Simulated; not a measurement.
# Calculations on CH₇BrSn

### Relaxation

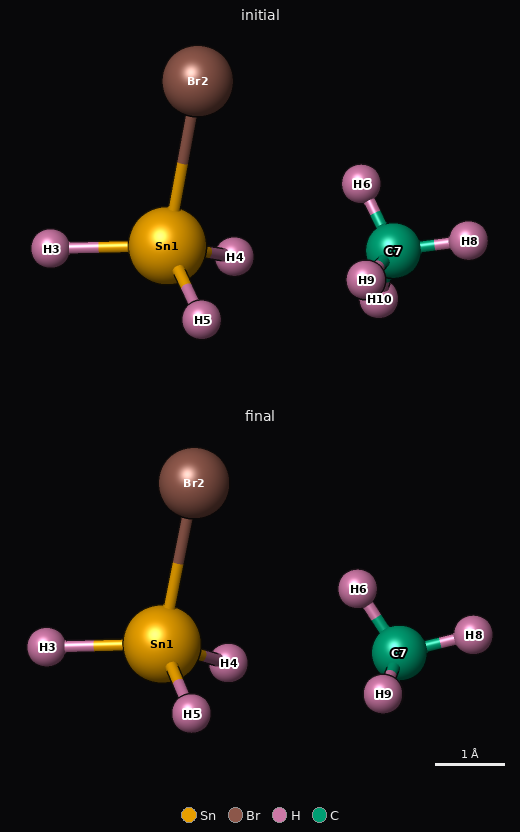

The structure of CH7BrSn before (top) and after (bottom) a relaxation, at one scale.

A ball-and-stick model, seen at a tilt.

The run was meant to prepare an end point of a later path (reaction) calculation, from a guessed geometry; whether the relaxed structure still is that end point isn't judged here.

Computed with an electronic-structure code, UKS LDA/def2-SVP. Settings: collinear spin; force threshold 0.03 eV/Å; at most 50 steps.

### Summarise the run.

The energy falls by 0.056 eV in 7 geometry steps. Largest force component: 0.73 eV/Å at the start, 0.0028 eV/Å at the end. The forces were under the threshold at step 3 (counted from 0), but the run went on from there. The atom that moves furthest after the best rigid fit is H9 (0.31 Å). By element the largest moves are H 0.31 Å, Br 0.13 Å, C 0.10 Å, Sn 0.09 Å. Among the contacts that change: Sn1–Br2 2.566 → 2.491 Å, H6–C7 1.091 → 1.111 Å, Sn1–H3 1.721 → 1.715 Å, C7–H10 1.114 → 1.109 Å. Bond angles that change, for instance: H3–Sn1–H4 115.2° → 112.4°.

Limits of the set-up: the start holds two separate molecules, 2.6 Å apart at their closest, whose relative position is a soft coordinate and is computed without a dispersion correction.

### Relaxation

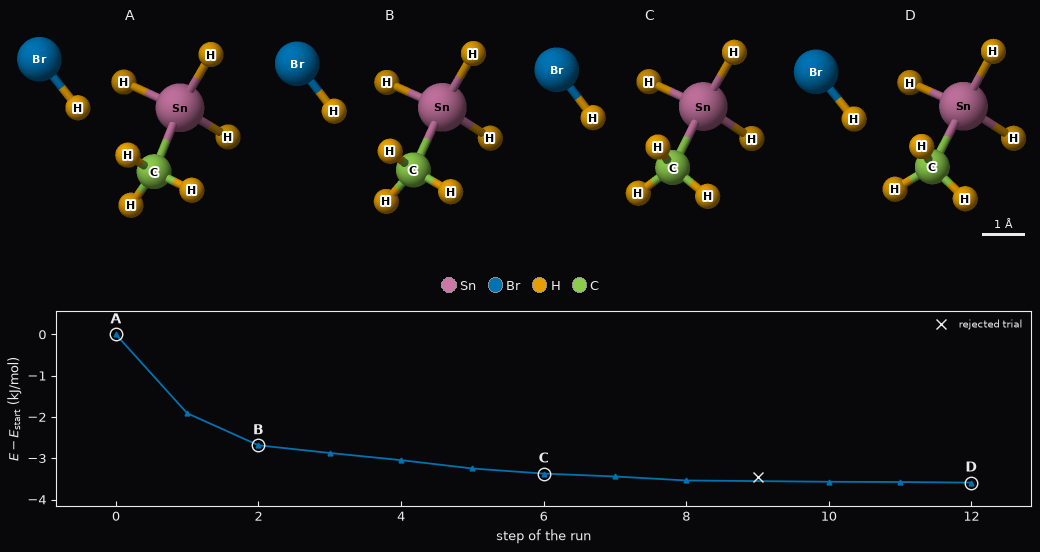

Frames of a relaxation of CH₇BrSn, marked on the history of the run. The picture is a ball-and-stick view, seen at a tilt.

The run was meant to prepare an end point of a later path (reaction) calculation, from a guessed geometry; whether the relaxed structure still is that end point isn't judged here.

The calculation used an electronic-structure code, UKS LDA/def2-SVP. Set-up: collinear spin; force threshold 0.03 eV/Å; at most 50 steps.

**What happens along the run?**

The atom that moves furthest after the best rigid fit is an H atom (0.55 Å). By element the largest moves are H 0.55 Å, Br 0.31 Å, C 0.12 Å, Sn 0.09 Å. Near-neighbour distances that change, for instance: Br–H 1.483 → 1.445 Å. Among the angles between lasting bonds that change: Sn–C–H 113.1° → 110.8°. Among other motions, groups turn about C–Sn by about 25°. Over 11 accepted moves (12 points after the start) the energy falls by 3.59 kJ/mol. The largest force component goes from 0.69 to 0.015 eV/Å. The line search rejected the trial step at point 9 of the run, counted from 0. Cost: 22 s on 4 threads of Arm Neoverse N1, on a shared host, peak memory 0.18 GiB. From step 0 to 2: an H atom moves most (0.14 Å), energy −2.69 kJ/mol. From step 2 to 6: an H atom moves most (0.29 Å), energy −0.69 kJ/mol. From step 6 to 12: an H atom moves most (0.13 Å), energy −0.22 kJ/mol.

### Path

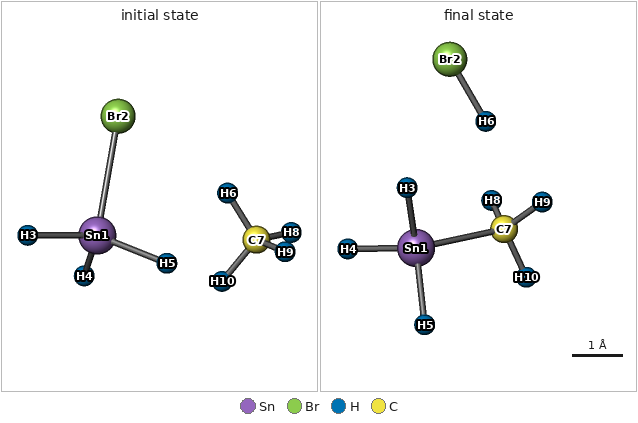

The two relaxed end points of a path for CH$_{7}$BrSn, made up at the start of SnH3Br and CH4. The picture is a ball-and-stick view, seen at a tilt.

Level of theory: UKS LDA/def2-SVP.

Settings: 9 movable images; climbing image; force threshold 0.03 eV/Å; iteration limit 60.

Start:
```xyz
10

Sn   -0.1939   -1.7567   -0.5105
Br    2.2414   -1.2440   -0.6154
H    -0.3613   -3.3248   -1.1837
H    -0.6268   -1.7084    1.1459
H    -0.9862   -0.5559   -1.4386
H     0.8806    1.1128    0.2615
C    -0.0151    1.7166    0.5192
H     0.2908    2.5717    1.1532
H    -0.4868    2.0946   -0.4090
H    -0.7428    1.0940    1.0776
```

End:
```xyz
10

Sn   -0.8494   -1.0003   -0.1585
Br    3.0248   -0.2508   -0.0710
H     0.1751   -1.6801   -1.3524
H    -0.7255   -1.8859    1.3056
H    -2.4779   -1.0321   -0.7076
H     1.8167    0.5411   -0.0451
C    -0.3021    1.0476    0.2052
H     0.3960    1.1229    1.0660
H     0.1518    1.5036   -0.7006
H    -1.2095    1.6340    0.4584
```

What barrier does the band find between them, and by what path?

Answer. The energy climbs by 1.97 eV to image 6 and then falls by 0.77 eV, so the end point sits at +1.20 eV. Breaking: H6–C7 (1.11 → 1.33 at the top → 2.19 Å), Sn1–Br2 (2.49 → 2.99 at the top → 3.95 Å). Forming: Br2–H6 (2.86 → 1.82 at the top → 1.44 Å), Sn1–C7 (3.63 → 2.37 at the top → 2.15 Å). The band is converged. At the top, the vibrational analysis gives one imaginary mode (697i cm⁻¹), as a transition state must have.

Energies of the converged images:

```json
{"image": "0", "path (Å)": "0.00", "E (eV)": "0.000"}
{"image": "1", "path (Å)": "0.88", "E (eV)": "0.010"}
{"image": "2", "path (Å)": "1.75", "E (eV)": "0.015"}
{"image": "3", "path (Å)": "2.63", "E (eV)": "0.027"}
{"image": "4", "path (Å)": "3.50", "E (eV)": "0.315"}
{"image": "5", "path (Å)": "4.38", "E (eV)": "1.081"}
{"image": "6", "path (Å)": "5.25", "E (eV)": "1.973"}
{"image": "7", "path (Å)": "5.99", "E (eV)": "1.409"}
{"image": "8", "path (Å)": "6.72", "E (eV)": "1.227"}
{"image": "9", "path (Å)": "7.46", "E (eV)": "1.209"}
{"image": "10", "path (Å)": "8.20", "E (eV)": "1.201"}
```

The geometry at the top of the path:

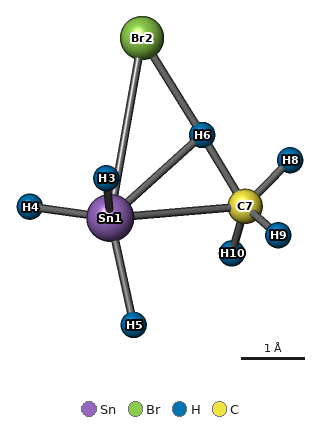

Limits of the set-up: the start holds two separate molecules, 2.8 Å apart at their closest, whose relative position is a soft coordinate and is computed without a dispersion correction.

Cost: 4.5 min on 4 threads of Arm Neoverse N1 (shared host), peak memory 0.19 GiB.
